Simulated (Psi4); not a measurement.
**CF₂: geometry relaxation (part 1 of 3)**

The run: geometry relaxation of CF₂, SMILES F[C]F. Method and program: PBE0/def2-TZVPD, RKS (Psi4 1.11).

The geometry comes from this level: PBE0-D4/def2-TZVP.

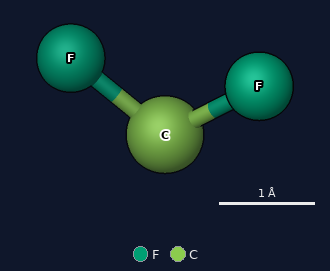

Figure 1. The starting structure (ball-and-stick view, seen at a tilt).

**Input (calc.dat)**
```
memory 1.6 GB

molecule {
  F      0.316310     0.971410     0.281600
  C      0.382340    -0.318520     0.175150
  F     -0.698640    -0.652890    -0.456750
  symmetry c1
}

set basis def2-TZVPD

e, wfn = optimize("pbe0", return_wfn=True)
print_variables()
```

Hardware: 1 thread of Intel Xeon @ 2.50GHz (Skylake/Cascade Lake), 176 GiB of memory available, shared host.

Command:
```bash
psi4 -i calc.dat -o calc.out -n 1
```

**What the program printed**
```
Psi4 1.11 release

gradient() will perform analytic gradient computation.

   => Loading Basis Set <=

    Name: DEF2-TZVPD
    Role: ORBITAL
    Keyword: BASIS

         ---------------------------------------------------------
                                   SCF
                              RKS Reference
                        1 Threads,   1525 MiB Core
         ---------------------------------------------------------

  ==> Geometry <==

    Molecular point group: c1
    Full point group: Cs

    Geometry (in Angstrom), charge = 0, multiplicity = 1:

       Center              X                  Y                   Z               Mass
    ------------   -----------------  -----------------  -----------------  -----------------
         F            0.471592302370     0.931172667647     0.000000000000    18.998403162730
         C            0.478117657155    -0.364808963413     0.000000000000    12.000000000000
         F           -0.773586729835    -0.700747640688    -0.000000000000    18.998403162730

  Running in c1 symmetry.

  Rotational constants: A =      2.95184  B =      0.42117  C =      0.36858 [cm^-1]
  Rotational constants: A =  88493.99484  B =  12626.21592  C =  11049.66335 [MHz]
  Nuclear repulsion =   64.979424921358842

  Charge       = 0
  Multiplicity = 1
  Electrons    = 24
  Nalpha       = 12
  Nbeta        = 12

  ==> Algorithm <==

  SCF Algorithm Type is DF.
  DIIS enabled.
  MOM disabled.
  Fractional occupation disabled.
  Guess Type is SAD.
  Energy threshold   = 1.00e-08
  Density threshold  = 1.00e-08
  Integral threshold = 1.00e-12

  ==> Primary Basis <==

  Basis Set: DEF2-TZVPD
    Blend: DEF2-TZVPD
    Number of shells: 41
    Number of basis functions: 117
    Number of Cartesian functions: 135
    Spherical Harmonics?: true
    Max angular momentum: 3

  ==> DFT Potential <==

   => LibXC <=

    Version 7.1.2

   => Composite Functional: PBE0 <=

    PBE0 Hyb-GGA Exchange-Correlation Functional

    Deriv               =              1
    GGA                 =           TRUE
    Meta                =          FALSE

    Exchange Hybrid     =           TRUE
    MP2 Hybrid          =          FALSE

   => Exchange Functionals <=

    0.7500   Perdew, Burke & Ernzerhof

   => Exact (HF) Exchange <=

    0.2500               HF

   => Correlation Functionals <=

    1.0000   Perdew, Burke & Ernzerhof

   => LibXC Density Thresholds  <==

    XC_HYB_GGA_XC_PBEH:  1.00E-15

   => Molecular Quadrature <=

    Radial Scheme          =       TREUTLER
    Pruning Scheme         =           NONE
    Nuclear Scheme         =       TREUTLER

    Blocking Scheme        =         OCTREE
    BS radius alpha        =              1
    Pruning alpha          =              1
    Radial Points          =             75
    Spherical Points       =            302
    Total Points           =          66752
    Total Blocks           =            557
    Max Points             =            251
    Max Functions          =            116
    Weights Tolerance      =       1.00E-15

   => Loading Basis Set <=

    Name: (DEF2-TZVPD AUX)
    Role: JKFIT
    Keyword: DF_BASIS_SCF

  ==> Integral Setup <==

  DFHelper Memory: AOs need 0.027 GiB; user supplied 0.917 GiB.
  SCF_SUBTYPE=INCORE selected. In-core MEM_DF algorithm will be used.
  Using in-core AOs.

  ==> MemDFJK: Density-Fitted J/K Matrices <==

    J tasked:                   Yes
    K tasked:                   Yes
    wK tasked:                   No
    Memory [MiB]:               939
    Algorithm:                 Core
    Schwarz Cutoff:           1E-12
    Mask sparsity (%):       0.3799
    Fitting Condition:        1E-10

   => Auxiliary Basis Set <=

  Basis Set: (DEF2-TZVPD AUX)
    Blend: DEF2-UNIVERSAL-JKFIT
    Number of shells: 75
    Number of basis functions: 229
    Number of Cartesian functions: 275
    Spherical Harmonics?: true
    Max angular momentum: 4

  Cached 100.0% of DFT collocation blocks in 0.200 [GiB].

  Minimum eigenvalue in the overlap matrix is 3.9615748046E-04.
  Reciprocal condition number of the overlap matrix is 5.6108158374E-05.
    Using symmetric orthogonalization.

  ==> Pre-Iterations <==

  SCF Guess: Superposition of Atomic Densities via on-the-fly atomic UHF (no occupation information).

   -------------------------
    Irrep   Nso     Nmo
   -------------------------
     A        117     117
   -------------------------
    Total     117     117
   -------------------------

  ==> Iterations <==

                           Total Energy        Delta E     RMS |[F,P]|

   @DF-RKS iter SAD:  -237.23563982754393   -2.37236e+02   0.00000e+00
   @DF-RKS iter   1:  -237.54339441898580   -3.07755e-01   2.62506e-03 DIIS/ADIIS
   @DF-RKS iter   2:  -237.53677612636682    6.61829e-03   3.07081e-03 DIIS/ADIIS
   @DF-RKS iter   3:  -237.56907230599481   -3.22962e-02   5.20009e-04 DIIS/ADIIS
   @DF-RKS iter   4:  -237.57049243377762   -1.42013e-03   6.11560e-05 DIIS
   @DF-RKS iter   5:  -237.57051195797439   -1.95242e-05   9.40746e-06 DIIS
   @DF-RKS iter   6:  -237.57051235765221   -3.99678e-07   1.18763e-06 DIIS
   @DF-RKS iter   7:  -237.57051236368198   -6.02978e-09   2.33227e-07 DIIS
   @DF-RKS iter   8:  -237.57051236393409   -2.52101e-10   4.01116e-08 DIIS
   @DF-RKS iter   9:  -237.57051236393920   -5.11591e-12   2.03514e-08 DIIS
   @DF-RKS iter  10:  -237.57051236394076   -1.56319e-12   5.51044e-09 DIIS
  Energy and wave function converged.

  ==> Post-Iterations <==

   Electrons on quadrature grid:
      Ntotal   =   24.0000111663 ; deviation = 1.117e-05

    Orbital Energies [Eh]
    ---------------------

    Doubly Occupied:

       1A    -24.856726     2A    -24.856716     3A    -10.430987
       4A     -1.384055     5A     -1.305868     6A     -0.739430
       7A     -0.632943     8A     -0.586106     9A     -0.579809
      10A     -0.507449    11A     -0.480499    12A     -0.324623

    Virtual:

      13A     -0.085060    14A      0.028244    15A      0.057708
      16A      0.075472    17A      0.077767    18A      0.122193
      19A      0.125520    20A      0.133343    21A      0.155532
      22A      0.181475    23A      0.222047    24A      0.264794
      25A      0.294503    26A      0.308256    27A      0.317275
      28A      0.323195    29A      0.331732    30A      0.348024
      31A      0.371060    32A      0.422434    33A      0.422879
      34A      0.485041    35A      0.540980    36A      0.543233
      37A      0.588458    38A      0.604132    39A      0.621125
      40A      0.644523    41A      0.680760    42A      0.758629
      43A      0.759764    44A      0.824867    45A      0.847164
      46A      0.895271    47A      0.953432    48A      0.994313
      49A      1.003105    50A      1.022188    51A      1.094470
      52A      1.114344    53A      1.125703    54A      1.203333
      55A      1.209178    56A      1.347800    57A      1.559140
      58A      1.592562    59A      2.085664    60A      2.096325
      61A      2.100911    62A      2.132456    63A      2.137746
      64A      2.208680    65A      2.228143    66A      2.262618
      67A      2.391992    68A      2.440983    69A      2.587440
      70A      2.685710    71A      2.864303    72A      3.021295
      73A      3.060976    74A      3.066300    75A      3.116840
      76A      3.202041    77A      3.210445    78A      3.255841
      79A      3.266484    80A      3.291836    81A      3.489518
      82A      3.671642    83A      3.705714    84A      3.810888
      85A      3.888422    86A      3.930730    87A      4.052422
      88A      4.121816    89A      5.244558    90A      5.257899
      91A      6.805903    92A      6.811365    93A      6.812017
      94A      6.813480    95A      6.816551    96A      6.891770
      97A      6.940803    98A      7.054011    99A      7.186907
     100A      7.225372   101A      7.322034   102A      7.359873
     103A      7.499238   104A      7.660619   105A      8.420578
     106A      8.450153   107A      8.463231   108A      8.465328
     109A      8.753390   110A      8.753947   111A      8.757668
     112A      8.958386   113A      9.187336   114A      9.265995
     115A     22.404848   116A     57.249446   117A     57.267961

    Final Occupation by Irrep:
              A
    DOCC [    12 ]
    NA   [    12 ]
    NB   [    12 ]

  @DF-RKS Final Energy:  -237.57051236394076

   => Energetics <=

    Nuclear Repulsion Energy =             64.9794249213588415
    One-Electron Energy =                -457.6776898800731033
    Two-Electron Energy =                 174.8406209183225997
    DFT Exchange-Correlation Energy =     -19.7128683235490954
    Empirical Dispersion Energy =           0.0000000000000000
    VV10 Nonlocal Energy =                  0.0000000000000000
    Total Energy =                       -237.5705123639407645

Computation Completed

Properties will be evaluated at   0.000000,   0.000000,   0.000000 [a0]

Properties computed using the SCF density matrix

 Multipole Moments:

 ------------------------------------------------------------------------------------
     Multipole            Electronic (a.u.)      Nuclear  (a.u.)        Total (a.u.)
 ------------------------------------------------------------------------------------

 L = 1.  Multiply by 2.5417464519 to convert [e a0] to [Debye]
 Dipole X            :         -0.4877654            0.2848877           -0.2028777
 Dipole Y            :          0.3721788           -0.2173724            0.1548064
 Dipole Z            :          0.0000000            0.0000000            0.0000000
 Magnitude           :                                                    0.2551948

 ------------------------------------------------------------------------------------

	total time  =          5 seconds =       0.08 minutes

         ------------------------------------------------------------
                                   SCF GRAD
         ------------------------------------------------------------

  ==> Geometry <==

    Molecular point group: c1
    Full point group: Cs

    Geometry (in Angstrom), charge = 0, multiplicity = 1:

       Center              X                  Y                   Z               Mass
    ------------   -----------------  -----------------  -----------------  -----------------
         F            0.471592302370     0.931172667647     0.000000000000    18.998403162730
         C            0.478117657155    -0.364808963413     0.000000000000    12.000000000000
         F           -0.773586729835    -0.700747640688    -0.000000000000    18.998403162730

  Nuclear repulsion =   64.979424921358827

  ==> Basis Set <==

  Basis Set: DEF2-TZVPD
    Blend: DEF2-TZVPD
    Number of shells: 41
    Number of basis functions: 117
    Number of Cartesian functions: 135
    Spherical Harmonics?: true
    Max angular momentum: 3

  ==> DFJKGrad: Density-Fitted SCF Gradients <==

    Gradient:                    1
    J tasked:                  Yes
    K tasked:                  Yes
    wK tasked:                  No
    Integrals threads:           1
    Memory [MiB]:             1144
    Schwarz Cutoff:          1E-12
    Fitting Condition:       1E-10

   => Auxiliary Basis Set <=

  Basis Set: (DEF2-TZVPD AUX)
    Blend: DEF2-UNIVERSAL-JKFIT
    Number of shells: 75
    Number of basis functions: 229
    Number of Cartesian functions: 275
    Spherical Harmonics?: true
    Max angular momentum: 4

   => Molecular Quadrature <=

    Radial Scheme          =       TREUTLER
    Pruning Scheme         =           NONE
    Nuclear Scheme         =       TREUTLER

    Blocking Scheme        =         OCTREE
    BS radius alpha        =              1
    Pruning alpha          =              1
    Radial Points          =             75
    Spherical Points       =            302
    Total Points           =          66752
    Total Blocks           =            557
    Max Points             =            251
    Max Functions          =            116
    Weights Tolerance      =       1.00E-15

  -Total Gradient:
     Atom            X                  Y                   Z
    ------   -----------------  -----------------  -----------------
       1       -0.000304185571    -0.000033863612    -0.000000000001
       2        0.000070358573    -0.000051893264     0.000000000003
       3       -0.000049409389     0.000301858308    -0.000000000001

	total time  =          1 seconds =       0.02 minutes

    			-----------------------------------------

    			 OPTKING 3.0: for geometry optimizations

    			        with contributions from

    			-----------------------------------------

	                            ===> Fragment 1 <==

	 Z (Atomic Numbers)          Masses                          Geom
	       9.000000            18.998403          0.89118029  1.75966132  0.00000000
	       6.000000            12.000000          0.90351143 -0.68938903  0.00000000
	       9.000000            18.998403         -1.46186705 -1.32422112 -0.00000000

	 - Coordinate -           - BOHR/RAD -       - ANG/DEG -
	 R(1,2)           =         2.449081           1.295998
	 R(2,3)           =         2.449087           1.296001
	 B(1,2,3)         =         1.827967         104.734809

	        --- Internal Coordinate Step in ANG or DEG, aJ/ANG or AJ/DEG ---
	-------------------------------------------------------------------------------
	           Coordinate      Previous         Force          Change          New
	           ----------      --------        ------          ------        ------
	               R(1,2)       1.29600        0.00086        0.00008       1.29608
	               R(2,3)       1.29600        0.00085        0.00008       1.29608
	             B(1,2,3)     104.73481        0.00004        0.11804     104.85285
	-------------------------------------------------------------------------------

	                                 ==> Convergence Check <==

	Measures of convergence in internal coordinates in au.

	Criteria marked as inactive (o), active & met (*), and active & unmet ( ).

	----------------------------------------------------------------------------------------------~
	   Step    Total Energy     Delta E     Max Force     RMS Force      Max Disp      RMS Disp   ~
	----------------------------------------------------------------------------------------------~
	  Convergence Criteria     1.00e-06 *    3.00e-04 *             o    1.20e-03 *             o~
	----------------------------------------------------------------------------------------------~
	     1    -237.57051236   -2.38e+02      5.15e-04      3.09e-04 o    2.06e-03      1.20e-03 o  ~
	----------------------------------------------------------------------------------------------

Next Geometry in Ang
	Fragment 1 (Ang)

	    F   0.4723924246   0.9316673891   0.0000000000
	    C   0.4775828099  -0.3644014846   0.0000000000
	    F  -0.7738520048  -0.7016498410  -0.0000000000

    Structure for next step:
    Molecular point group: c1
    Full point group: Cs

    Geometry (in Angstrom), charge = 0, multiplicity = 1:

    F            0.472317558298     0.931724426787     0.000000000000
    C            0.477507943610    -0.364344446899     0.000000000000
    F           -0.773926871156    -0.701592803338    -0.000000000000

gradient() will perform analytic gradient computation.

  ==> Geometry <==

    Molecular point group: c1
    Full point group: Cs

    Geometry (in Angstrom), charge = 0, multiplicity = 1:

       Center              X                  Y                   Z               Mass
    ------------   -----------------  -----------------  -----------------  -----------------
         F            0.472317558298     0.931724426787     0.000000000000    18.998403162730
         C            0.477507943610    -0.364344446899     0.000000000000    12.000000000000
         F           -0.773926871156    -0.701592803338    -0.000000000000    18.998403162730

  Running in c1 symmetry.

  Rotational constants: A =      2.95938  B =      0.42045  C =      0.36814 [cm^-1]
  Rotational constants: A =  88720.00331  B =  12604.63113  C =  11036.63410 [MHz]
  Nuclear repulsion =   64.958829448981788

  Charge       = 0
  Multiplicity = 1
  Electrons    = 24
  Nalpha       = 12
  Nbeta        = 12

  ==> Algorithm <==

  SCF Algorithm Type is DF.
  DIIS enabled.
  MOM disabled.
  Fractional occupation disabled.
  Guess Type is READ.
  Energy threshold   = 1.00e-08
  Density threshold  = 1.00e-08
  Integral threshold = 1.00e-12

   => Molecular Quadrature <=

    Radial Scheme          =       TREUTLER
    Pruning Scheme         =           NONE
    Nuclear Scheme         =       TREUTLER

    Blocking Scheme        =         OCTREE
    BS radius alpha        =              1
    Pruning alpha          =              1
    Radial Points          =             75
    Spherical Points       =            302
    Total Points           =          66754
    Total Blocks           =            554
    Max Points             =            251
    Max Functions          =            116
    Weights Tolerance      =       1.00E-15

   => Loading Basis Set <=

    Name: DEF2-TZVPD
    Role: ORBITAL
    Keyword: BASIS

  Reading orbitals from file scr/calc.default.3970271.180.npy, no projection.

   => Auxiliary Basis Set <=

  Basis Set: (DEF2-TZVPD AUX)
    Blend: DEF2-UNIVERSAL-JKFIT
    Number of shells: 75
    Number of basis functions: 229
    Number of Cartesian functions: 275
    Spherical Harmonics?: true
    Max angular momentum: 4

  Cached 100.0% of DFT collocation blocks in 0.200 [GiB].

  Minimum eigenvalue in the overlap matrix is 3.9607882858E-04.
  Reciprocal condition number of the overlap matrix is 5.6105597716E-05.
    Using symmetric orthogonalization.

  ==> Pre-Iterations <==

  SCF Guess: Orbitals guess was supplied from a previous computation.
```

Timing: the Psi4 run behind this (3 atoms in its input) took 18 s (wall time) on one thread of Intel Xeon Platinum 8259CL (Skylake/Cascade Lake). The machine was shared with other jobs, which can slow a run.
